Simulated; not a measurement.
Molecular dynamics, with input and output: C2H9ClOSi (part 1 of 3)

C2H9ClOSi, computed with RKS r2SCAN-D4/6-31G*.

It belongs to a series of runs on one base structure; here: dynamics from the highest image of the converged band. Figures and captions count atoms from 1; the log counts them from 0 in places.

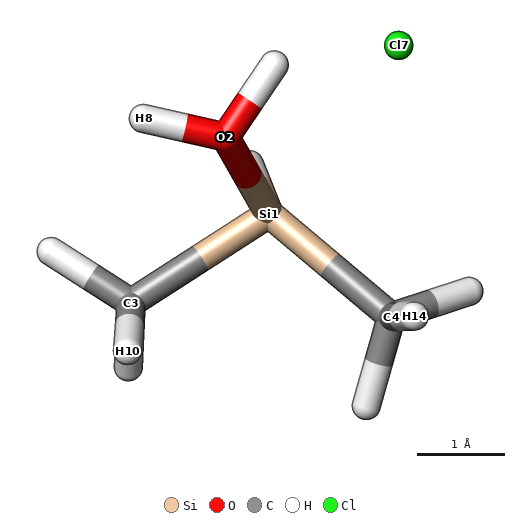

Figure 1. The input geometry (stick view, seen at a tilt; atoms are numbered from 1 in the order of the input).

### Results in brief

| quantity | value |
| --- | --- |
| outcome | finished |
| mean temperature over the second half | 283 K |
| trajectory | 200 steps, 100 fs |
| ensemble | nve |
| temperature in the input | 300.0 K |
| time step | 0.5 fs |
| potential energy (last step) | −24664.3168 eV |
| mean-field energy (last step) | −24664.2365 eV |
| largest force (length of the vector) (last step) | 1.804 eV/Å |
| hardware | 2 threads of AMD EPYC (Zen 4), 16 GiB of memory available, shared host |
| wall time | 9.9 min (CPU time 19 min) |
| peak memory | 0.19 GiB |

### Remarks

So short a trajectory is not equilibrated.

### The input
```yaml
crystal:
  periodic: [false, false, false]
  atoms:
    - { symbol: Si, position_ang: [-0.274865, 0.444478, -0.171064] }
    - { symbol: O, position_ang: [1.076089, 0.557092, 1.269012] }
    - { symbol: C, position_ang: [-1.090419, -0.922441, 0.87663] }
    - { symbol: C, position_ang: [0.452382, -0.42241, -1.658091] }
    - { symbol: H, position_ang: [-1.423161, 1.376016, -0.333849] }
    - { symbol: H, position_ang: [1.49626, 1.451672, 1.088962] }
    - { symbol: Cl, position_ang: [1.078164, 2.460468, -0.605848] }
    - { symbol: H, position_ang: [0.705188, 0.513718, 2.168733] }
    - { symbol: H, position_ang: [-1.936144, -1.325367, 0.301482] }
    - { symbol: H, position_ang: [-0.418167, -1.761098, 1.102944] }
    - { symbol: H, position_ang: [-1.516778, -0.559857, 1.823926] }
    - { symbol: H, position_ang: [-0.118185, -1.328914, -1.897038] }
    - { symbol: H, position_ang: [0.484564, 0.238121, -2.528821] }
    - { symbol: H, position_ang: [1.484975, -0.721377, -1.436781] }
basis:
  gaussian: { orbitals: "6-31G*" }
hamiltonian:
  xc: r2scan
  dispersion: d4
md:
  timestep: 0.5
  n_steps: 200
  ensemble: nve
  temperature: 300.0
  initial_velocities: maxwell_boltzmann
  seed: 10252
```

Command:
```bash
dft run input.yaml --threads 2 --pin off --max-ram 3072MiB --backend cpu --events-out ev --progress --plain --runs-dir out
```

### What the program printed
```
Engine: dft, x86_64-unknown-linux-gnu
Functional definition: r2SCAN
  parameter k0 = 0.174
  parameter k1 = 0.065
  parameter a1 = 4.9479
  exchange = r2scan_x(k0 = k0, k1 = k1, a1 = a1)
  correlation = r2scan_c
1310 factors; their error is unknown
mean field evaluation 1: about -24653.4002 eV, gradient 7.0e1 eV
mean field evaluation 2: about -24645.3941 eV, gradient 9.0e1 eV
mean field evaluation 4: about -24663.9780 eV, gradient 4.2e0 eV
mean field evaluation 8: about -24664.0169 eV, gradient 1.2e-1 eV
mean field evaluation 16: about -24663.9344 eV, gradient 4.0e-4 eV
mean field -24663.93436063 eV, -906.3828699380 hartree, gradient 4.7e-5 eV, S^2 0.000000; 0 other end points of the search recorded, 0 dependent functions left out
the calculation of the forces begins
reference -24663.93436933 eV, -906.3828702576 hartree; 30, 30 occupied and 71, 71 virtual orbitals, 1310 factors
md step     0: t =     0.00 fs  T =   300.0 K  F+E_penalty+E_count = -24664.01471408 eV  E_kin = 0.465336 eV  conserved = -24663.54937808 eV  (27 SCF iters)
these checks for a lower state are left out or cut short: starts, cluster_reference, orbital_swaps, neighbouring_geometries, increment
1310 factors; their error is unknown
mean field -24663.92328303 eV, -906.3824628436 hartree, gradient 2.7e-5 eV, S^2 0.000000; 0 other end points of the search recorded, 0 dependent functions left out
the calculation of the forces begins
reference -24663.92329172 eV, -906.3824631629 hartree; 30, 30 occupied and 71, 71 virtual orbitals, 1310 factors
md step     1: t =     0.50 fs  T =   293.0 K  F+E_penalty+E_count = -24664.00367788 eV  E_kin = 0.454460 eV  conserved = -24663.54921786 eV  (30 SCF iters)
[... from here on the SCF iterations and repeated set-up lines of each step are left out, up to the last step ...]
md step     2: t =     1.00 fs  T =   274.0 K  F+E_penalty+E_count = -24663.97384550 eV  E_kin = 0.425077 eV  conserved = -24663.54876891 eV  (29 SCF iters)
md step     3: t =     1.50 fs  T =   247.7 K  F+E_penalty+E_count = -24663.93232329 eV  E_kin = 0.384154 eV  conserved = -24663.54816945 eV  (30 SCF iters)
md step     4: t =     2.00 fs  T =   219.8 K  F+E_penalty+E_count = -24663.88856171 eV  E_kin = 0.340956 eV  conserved = -24663.54760612 eV  (30 SCF iters)
md step     5: t =     2.50 fs  T =   196.1 K  F+E_penalty+E_count = -24663.85143872 eV  E_kin = 0.304189 eV  conserved = -24663.54725006 eV  (30 SCF iters)
md step     6: t =     3.00 fs  T =   180.1 K  F+E_penalty+E_count = -24663.82659556 eV  E_kin = 0.279407 eV  conserved = -24663.54718883 eV  (31 SCF iters)
md step     7: t =     3.50 fs  T =   172.6 K  F+E_penalty+E_count = -24663.81507180 eV  E_kin = 0.267679 eV  conserved = -24663.54739297 eV  (30 SCF iters)
md step     8: t =     4.00 fs  T =   171.5 K  F+E_penalty+E_count = -24663.81371952 eV  E_kin = 0.265972 eV  conserved = -24663.54774733 eV  (28 SCF iters)
md step     9: t =     4.50 fs  T =   173.3 K  F+E_penalty+E_count = -24663.81695330 eV  E_kin = 0.268837 eV  conserved = -24663.54811662 eV  (30 SCF iters)
md step    10: t =     5.00 fs  T =   174.4 K  F+E_penalty+E_count = -24663.81887162 eV  E_kin = 0.270476 eV  conserved = -24663.54839582 eV  (30 SCF iters)
md step    11: t =     5.50 fs  T =   171.8 K  F+E_penalty+E_count = -24663.81496894 eV  E_kin = 0.266447 eV  conserved = -24663.54852217 eV  (29 SCF iters)
md step    12: t =     6.00 fs  T =   164.2 K  F+E_penalty+E_count = -24663.80319022 eV  E_kin = 0.254722 eV  conserved = -24663.54846856 eV  (29 SCF iters)
md step    13: t =     6.50 fs  T =   152.3 K  F+E_penalty+E_count = -24663.78440354 eV  E_kin = 0.236168 eV  conserved = -24663.54823594 eV  (29 SCF iters)
md step    14: t =     7.00 fs  T =   138.3 K  F+E_penalty+E_count = -24663.76234731 eV  E_kin = 0.214480 eV  conserved = -24663.54786699 eV  (29 SCF iters)
md step    15: t =     7.50 fs  T =   126.0 K  F+E_penalty+E_count = -24663.74287299 eV  E_kin = 0.195409 eV  conserved = -24663.54746371 eV  (29 SCF iters)
md step    16: t =     8.00 fs  T =   119.3 K  F+E_penalty+E_count = -24663.73227960 eV  E_kin = 0.185102 eV  conserved = -24663.54717758 eV  (30 SCF iters)
md step    17: t =     8.50 fs  T =   121.1 K  F+E_penalty+E_count = -24663.73496401 eV  E_kin = 0.187817 eV  conserved = -24663.54714706 eV  (31 SCF iters)
md step    18: t =     9.00 fs  T =   131.5 K  F+E_penalty+E_count = -24663.75132731 eV  E_kin = 0.203912 eV  conserved = -24663.54741568 eV  (29 SCF iters)
md step    19: t =     9.50 fs  T =   147.8 K  F+E_penalty+E_count = -24663.77714754 eV  E_kin = 0.229253 eV  conserved = -24663.54789448 eV  (31 SCF iters)
md step    20: t =    10.00 fs  T =   165.4 K  F+E_penalty+E_count = -24663.80495230 eV  E_kin = 0.256545 eV  conserved = -24663.54840685 eV  (30 SCF iters)
md step    21: t =    10.50 fs  T =   179.2 K  F+E_penalty+E_count = -24663.82673101 eV  E_kin = 0.277954 eV  conserved = -24663.54877690 eV  (30 SCF iters)
md step    22: t =    11.00 fs  T =   185.5 K  F+E_penalty+E_count = -24663.83667565 eV  E_kin = 0.287781 eV  conserved = -24663.54889499 eV  (28 SCF iters)
md step    23: t =    11.50 fs  T =   183.2 K  F+E_penalty+E_count = -24663.83292652 eV  E_kin = 0.284187 eV  conserved = -24663.54873907 eV  (29 SCF iters)
md step    24: t =    12.00 fs  T =   173.8 K  F+E_penalty+E_count = -24663.81794054 eV  E_kin = 0.269570 eV  conserved = -24663.54837017 eV  (28 SCF iters)
md step    25: t =    12.50 fs  T =   160.9 K  F+E_penalty+E_count = -24663.79752323 eV  E_kin = 0.249606 eV  conserved = -24663.54791772 eV  (29 SCF iters)
md step    26: t =    13.00 fs  T =   149.1 K  F+E_penalty+E_count = -24663.77878454 eV  E_kin = 0.231240 eV  conserved = -24663.54754430 eV  (30 SCF iters)
md step    27: t =    13.50 fs  T =   142.0 K  F+E_penalty+E_count = -24663.76759873 eV  E_kin = 0.220214 eV  conserved = -24663.54738481 eV  (29 SCF iters)
md step    28: t =    14.00 fs  T =   141.2 K  F+E_penalty+E_count = -24663.76651751 eV  E_kin = 0.219033 eV  conserved = -24663.54748439 eV  (28 SCF iters)
md step    29: t =    14.50 fs  T =   145.9 K  F+E_penalty+E_count = -24663.77405787 eV  E_kin = 0.226276 eV  conserved = -24663.54778169 eV  (28 SCF iters)
md step    30: t =    15.00 fs  T =   153.1 K  F+E_penalty+E_count = -24663.78560922 eV  E_kin = 0.237457 eV  conserved = -24663.54815209 eV  (28 SCF iters)
md step    31: t =    15.50 fs  T =   159.2 K  F+E_penalty+E_count = -24663.79534060 eV  E_kin = 0.246869 eV  conserved = -24663.54847195 eV  (29 SCF iters)
md step    32: t =    16.00 fs  T =   160.9 K  F+E_penalty+E_count = -24663.79815772 eV  E_kin = 0.249501 eV  conserved = -24663.54865670 eV  (29 SCF iters)
md step    33: t =    16.50 fs  T =   156.3 K  F+E_penalty+E_count = -24663.79110523 eV  E_kin = 0.242444 eV  conserved = -24663.54866129 eV  (28 SCF iters)
md step    34: t =    17.00 fs  T =   145.5 K  F+E_penalty+E_count = -24663.77414365 eV  E_kin = 0.225676 eV  conserved = -24663.54846798 eV  (28 SCF iters)
md step    35: t =    17.50 fs  T =   130.4 K  F+E_penalty+E_count = -24663.75043084 eV  E_kin = 0.202341 eV  conserved = -24663.54809000 eV  (28 SCF iters)
md step    36: t =    18.00 fs  T =   115.0 K  F+E_penalty+E_count = -24663.72602731 eV  E_kin = 0.178427 eV  conserved = -24663.54760024 eV  (28 SCF iters)
md step    37: t =    18.50 fs  T =   104.1 K  F+E_penalty+E_count = -24663.70862646 eV  E_kin = 0.161467 eV  conserved = -24663.54715903 eV  (28 SCF iters)
md step    38: t =    19.00 fs  T =   101.9 K  F+E_penalty+E_count = -24663.70502584 eV  E_kin = 0.158055 eV  conserved = -24663.54697102 eV  (30 SCF iters)
md step    39: t =    19.50 fs  T =   110.2 K  F+E_penalty+E_count = -24663.71803116 eV  E_kin = 0.170861 eV  conserved = -24663.54717009 eV  (29 SCF iters)
md step    40: t =    20.00 fs  T =   126.9 K  F+E_penalty+E_count = -24663.74449638 eV  E_kin = 0.196782 eV  conserved = -24663.54771471 eV  (29 SCF iters)
md step    41: t =    20.50 fs  T =   146.7 K  F+E_penalty+E_count = -24663.77599634 eV  E_kin = 0.227602 eV  conserved = -24663.54839467 eV  (28 SCF iters)
md step    42: t =    21.00 fs  T =   163.1 K  F+E_penalty+E_count = -24663.80201066 eV  E_kin = 0.253059 eV  conserved = -24663.54895131 eV  (28 SCF iters)
md step    43: t =    21.50 fs  T =   170.6 K  F+E_penalty+E_count = -24663.81389070 eV  E_kin = 0.264690 eV  conserved = -24663.54920026 eV  (28 SCF iters)
md step    44: t =    22.00 fs  T =   166.8 K  F+E_penalty+E_count = -24663.80775226 eV  E_kin = 0.258669 eV  conserved = -24663.54908344 eV  (28 SCF iters)
md step    45: t =    22.50 fs  T =   152.6 K  F+E_penalty+E_count = -24663.78543510 eV  E_kin = 0.236776 eV  conserved = -24663.54865947 eV  (28 SCF iters)
md step    46: t =    23.00 fs  T =   132.5 K  F+E_penalty+E_count = -24663.75360101 eV  E_kin = 0.205526 eV  conserved = -24663.54807535 eV  (30 SCF iters)
md step    47: t =    23.50 fs  T =   112.1 K  F+E_penalty+E_count = -24663.72141604 eV  E_kin = 0.173889 eV  conserved = -24663.54752682 eV  (30 SCF iters)
md step    48: t =    24.00 fs  T =    96.9 K  F+E_penalty+E_count = -24663.69746944 eV  E_kin = 0.150269 eV  conserved = -24663.54720023 eV  (30 SCF iters)
md step    49: t =    24.50 fs  T =    90.0 K  F+E_penalty+E_count = -24663.68687156 eV  E_kin = 0.139670 eV  conserved = -24663.54720165 eV  (30 SCF iters)
md step    50: t =    25.00 fs  T =    91.6 K  F+E_penalty+E_count = -24663.68961078 eV  E_kin = 0.142097 eV  conserved = -24663.54751364 eV  (30 SCF iters)
md step    51: t =    25.50 fs  T =    98.5 K  F+E_penalty+E_count = -24663.70083017 eV  E_kin = 0.152825 eV  conserved = -24663.54800527 eV  (29 SCF iters)
md step    52: t =    26.00 fs  T =   106.0 K  F+E_penalty+E_count = -24663.71287429 eV  E_kin = 0.164389 eV  conserved = -24663.54848479 eV  (29 SCF iters)
md step    53: t =    26.50 fs  T =   109.3 K  F+E_penalty+E_count = -24663.71831128 eV  E_kin = 0.169551 eV  conserved = -24663.54876027 eV  (29 SCF iters)
md step    54: t =    27.00 fs  T =   105.9 K  F+E_penalty+E_count = -24663.71295730 eV  E_kin = 0.164260 eV  conserved = -24663.54869778 eV  (29 SCF iters)
md step    55: t =    27.50 fs  T =    96.5 K  F+E_penalty+E_count = -24663.69792422 eV  E_kin = 0.149636 eV  conserved = -24663.54828860 eV  (29 SCF iters)
md step    56: t =    28.00 fs  T =    85.1 K  F+E_penalty+E_count = -24663.67964956 eV  E_kin = 0.131951 eV  conserved = -24663.54769855 eV  (30 SCF iters)
md step    57: t =    28.50 fs  T =    77.4 K  F+E_penalty+E_count = -24663.66726704 eV  E_kin = 0.120048 eV  conserved = -24663.54721933 eV  (30 SCF iters)
md step    58: t =    29.00 fs  T =    78.1 K  F+E_penalty+E_count = -24663.66816140 eV  E_kin = 0.121065 eV  conserved = -24663.54709627 eV  (30 SCF iters)
md step    59: t =    29.50 fs  T =    88.3 K  F+E_penalty+E_count = -24663.68427932 eV  E_kin = 0.136920 eV  conserved = -24663.54735955 eV  (29 SCF iters)
md step    60: t =    30.00 fs  T =   105.6 K  F+E_penalty+E_count = -24663.71162059 eV  E_kin = 0.163790 eV  conserved = -24663.54783048 eV  (31 SCF iters)
md step    61: t =    30.50 fs  T =   125.4 K  F+E_penalty+E_count = -24663.74285290 eV  E_kin = 0.194572 eV  conserved = -24663.54828072 eV  (29 SCF iters)
md step    62: t =    31.00 fs  T =   143.3 K  F+E_penalty+E_count = -24663.77078879 eV  E_kin = 0.222218 eV  conserved = -24663.54857033 eV  (30 SCF iters)
md step    63: t =    31.50 fs  T =   156.0 K  F+E_penalty+E_count = -24663.79066184 eV  E_kin = 0.241994 eV  conserved = -24663.54866757 eV  (30 SCF iters)
md step    64: t =    32.00 fs  T =   162.6 K  F+E_penalty+E_count = -24663.80077454 eV  E_kin = 0.252174 eV  conserved = -24663.54860027 eV  (30 SCF iters)
md step    65: t =    32.50 fs  T =   163.6 K  F+E_penalty+E_count = -24663.80216076 eV  E_kin = 0.253752 eV  conserved = -24663.54840921 eV  (30 SCF iters)
md step    66: t =    33.00 fs  T =   161.0 K  F+E_penalty+E_count = -24663.79792348 eV  E_kin = 0.249784 eV  conserved = -24663.54813973 eV  (29 SCF iters)
md step    67: t =    33.50 fs  T =   157.7 K  F+E_penalty+E_count = -24663.79243700 eV  E_kin = 0.244583 eV  conserved = -24663.54785377 eV  (29 SCF iters)
md step    68: t =    34.00 fs  T =   156.4 K  F+E_penalty+E_count = -24663.79028610 eV  E_kin = 0.242647 eV  conserved = -24663.54763936 eV  (30 SCF iters)
md step    69: t =    34.50 fs  T =   159.4 K  F+E_penalty+E_count = -24663.79483953 eV  E_kin = 0.247244 eV  conserved = -24663.54759561 eV  (29 SCF iters)
md step    70: t =    35.00 fs  T =   166.9 K  F+E_penalty+E_count = -24663.80672741 eV  E_kin = 0.258945 eV  conserved = -24663.54778259 eV  (29 SCF iters)
md step    71: t =    35.50 fs  T =   177.2 K  F+E_penalty+E_count = -24663.82298834 eV  E_kin = 0.274827 eV  conserved = -24663.54816128 eV  (29 SCF iters)
md step    72: t =    36.00 fs  T =   186.4 K  F+E_penalty+E_count = -24663.83775072 eV  E_kin = 0.289174 eV  conserved = -24663.54857650 eV  (30 SCF iters)
md step    73: t =    36.50 fs  T =   190.7 K  F+E_penalty+E_count = -24663.84462603 eV  E_kin = 0.295802 eV  conserved = -24663.54882403 eV  (31 SCF iters)
md step    74: t =    37.00 fs  T =   187.6 K  F+E_penalty+E_count = -24663.83978747 eV  E_kin = 0.291016 eV  conserved = -24663.54877153 eV  (30 SCF iters)
md step    75: t =    37.50 fs  T =   177.6 K  F+E_penalty+E_count = -24663.82394016 eV  E_kin = 0.275489 eV  conserved = -24663.54845111 eV  (28 SCF iters)
md step    76: t =    38.00 fs  T =   163.6 K  F+E_penalty+E_count = -24663.80184740 eV  E_kin = 0.253807 eV  conserved = -24663.54804045 eV  (30 SCF iters)
md step    77: t =    38.50 fs  T =   149.5 K  F+E_penalty+E_count = -24663.77970237 eV  E_kin = 0.231967 eV  conserved = -24663.54773567 eV  (30 SCF iters)
md step    78: t =    39.00 fs  T =   138.3 K  F+E_penalty+E_count = -24663.76220310 eV  E_kin = 0.214583 eV  conserved = -24663.54761980 eV  (29 SCF iters)
md step    79: t =    39.50 fs  T =   131.3 K  F+E_penalty+E_count = -24663.75123338 eV  E_kin = 0.203589 eV  conserved = -24663.54764452 eV  (29 SCF iters)
md step    80: t =    40.00 fs  T =   128.1 K  F+E_penalty+E_count = -24663.74647962 eV  E_kin = 0.198766 eV  conserved = -24663.54771372 eV  (30 SCF iters)
md step    81: t =    40.50 fs  T =   128.3 K  F+E_penalty+E_count = -24663.74681631 eV  E_kin = 0.199045 eV  conserved = -24663.54777146 eV  (30 SCF iters)
md step    82: t =    41.00 fs  T =   131.1 K  F+E_penalty+E_count = -24663.75119320 eV  E_kin = 0.203374 eV  conserved = -24663.54781930 eV  (29 SCF iters)
md step    83: t =    41.50 fs  T =   135.9 K  F+E_penalty+E_count = -24663.75870484 eV  E_kin = 0.210823 eV  conserved = -24663.54788202 eV  (29 SCF iters)
md step    84: t =    42.00 fs  T =   142.0 K  F+E_penalty+E_count = -24663.76828382 eV  E_kin = 0.220312 eV  conserved = -24663.54797155 eV  (29 SCF iters)
```
